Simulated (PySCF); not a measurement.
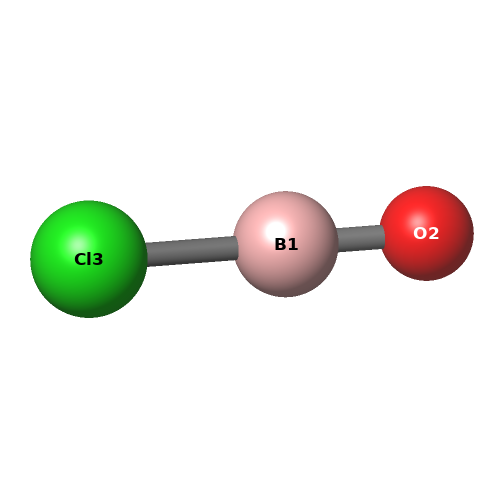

The geometry was computed by an optimisation with PBE0-D4/def2-TZVP. No frequency run is at hand to confirm it as a minimum.

Estimate the angles O2–B1–Cl3.

```
    angle  degrees
O2–B1–Cl3    180.0
```

Cost: the PBE0-D4/def2-TZVP relaxation behind this (3 atoms in its input) took 28 s of wall time on 4 threads of Arm Neoverse V1. The host was shared with other jobs, which can slow a run.
